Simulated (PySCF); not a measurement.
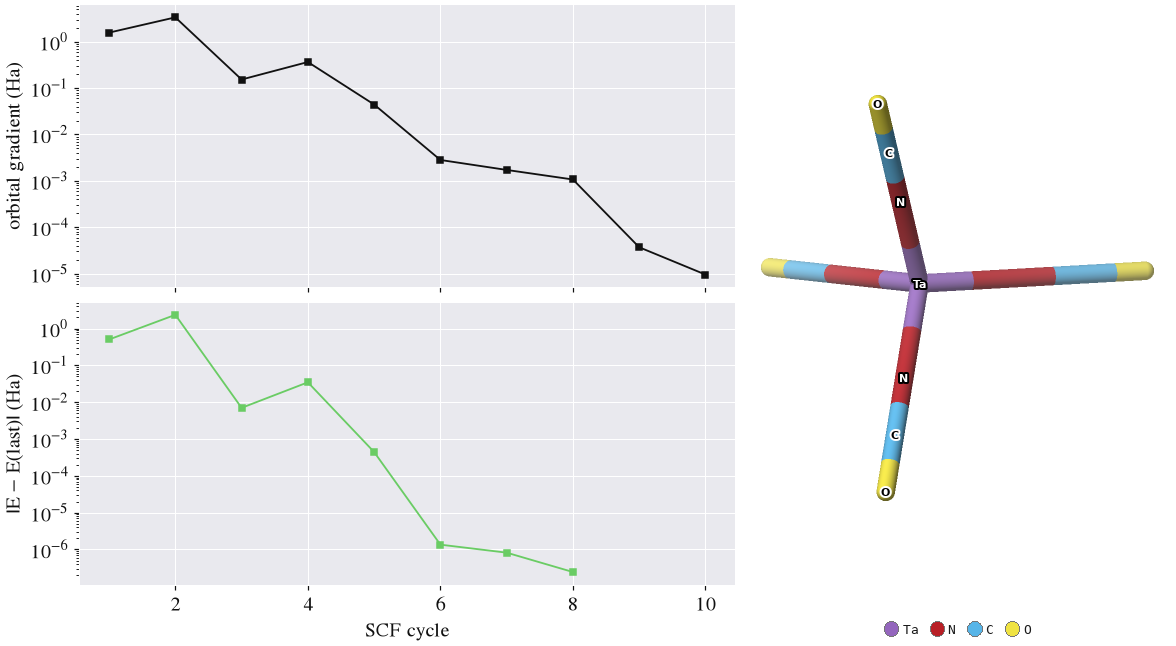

Beside the plot: the molecule.

The plot shows the SCF cycles of a calculation: orbital gradient, distance of the total energy from its last value. Energy differences below 3 × 10⁻⁹ Ha aren't drawn.

Program: PySCF.

```
mol = gto.M(atom='''
Ta     0.00000     0.00000     0.00000
N      1.14730     1.14730     1.14730
C      1.84010     1.84010     1.84010
O      2.52720     2.52720     2.52720
N     -1.14730    -1.14730     1.14730
C     -1.84010    -1.84010     1.84010
O     -2.52720    -2.52720     2.52720
N      1.14730    -1.14730    -1.14730
C      1.84010    -1.84010    -1.84010
O      2.52720    -2.52720    -2.52720
N     -1.14730     1.14730    -1.14730
C     -1.84010     1.84010    -1.84010
O     -2.52720     2.52720    -2.52720''',
    basis={'Ta': 'def2-SVP', 'N': 'def2-SVP', 'C': 'def2-SVP', 'O': 'def2-SVP'},
    ecp={'Ta': 'def2-SVP'},
    charge=1, spin=0)
mf = dft.RKS(mol, xc='B88,P86')
mf.grids.atom_grid = (50, 194)  # f atoms: at least (60, 302), unpruned
mf = mf.density_fit()  # Ta def2-universal-JKFIT, N def2-universal-JKFIT, C def2-universal-JKFIT, O def2-universal-JKFIT
mf.conv_tol = 1e-08; mf.max_cycle = 55
mf.kernel(dm0)
```

Launched with:
```bash
OMP_NUM_THREADS=4 python run.py
```

Q: How did this run end?

A: Converged, in 10 cycles. The orbital gradient falls unevenly and jumps up by a factor of two or more twice on the way down.

Cost: the PySCF run behind this (13 atoms in its input) took 6.5 s on 4 threads of Arm Neoverse V2. The host was shared with other jobs, which can slow a run.
